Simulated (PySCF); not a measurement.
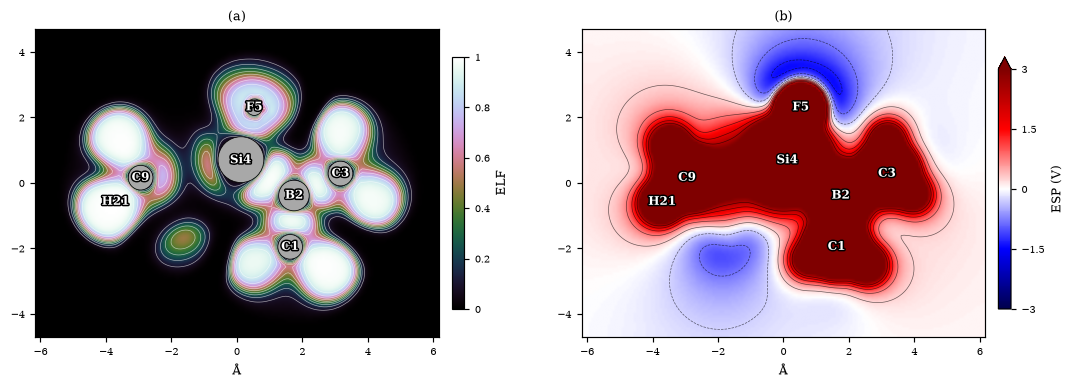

The picture shows: C$_{5}$H$_{13}$BF$_{2}$Si$_{2}$. (a) electron localisation function; (b) molecular electrostatic potential on the plane of atoms C3, B2 and Si4. Grey discs cover the atomic cores in the ELF map.

Geometry: GFN2-xTB.

Computed with PBE0/pcSseg-1, SCF density, gas phase, non-relativistic in PySCF.

```xyz
23

C    -2.0727   -0.4024    1.4439
B    -1.8832    0.0316   -0.0553
C    -3.1450    0.4045   -0.9177
Si   -0.0957    0.0450   -0.8467
F    -0.1970    0.4277   -2.4520
C     1.1315    1.3845   -0.1807
C     2.0944    0.7149    0.7866
F     1.3582    0.2738    1.8884
C     2.7985   -0.4869    0.1737
Si    1.4832   -1.6527   -0.5983
H    -1.2465   -0.1171    2.0915
H    -2.9997   -0.0572    1.8975
H    -2.1044   -1.4937    1.4733
H    -3.0224    0.2066   -1.9806
H    -3.3024    1.4822   -0.8323
H    -4.0699   -0.0631   -0.5838
H     1.7055    1.8161   -0.9998
H     0.6311    2.2058    0.3328
H     2.8149    1.4342    1.2025
H     3.4894   -0.1201   -0.5845
H     3.3953   -0.9770    0.9423
H     1.1376   -2.6968    0.3757
H     2.0947   -2.3329   -1.7478
```

**What does the map show?**

The plane passes through C, B, Si, F and H nuclei. C–B (1.57 Å): the ELF peaks at about 0.95 between the atoms (a covalent bond). Si–F (1.65 Å): the ELF peaks at about 0.85 in the valence shell of F, 0.6 Å from its nucleus, and is about 0.55 at the midpoint. Si–B (1.95 Å): the ELF peaks at about 1 between the atoms: a covalent bond. The ELF also peaks beside F5, away from the bonds: lone-pair regions. Outside the dense part of the molecule the potential is most negative (−1.5 V) near F5.

Cost: the PBE0/pcSseg-1 NMR shielding run behind this (23 atoms in its input) needed 84 s of wall time on one thread of Arm Neoverse V1, with a peak memory of 1.1 GiB. The host was shared, so the time is rough.
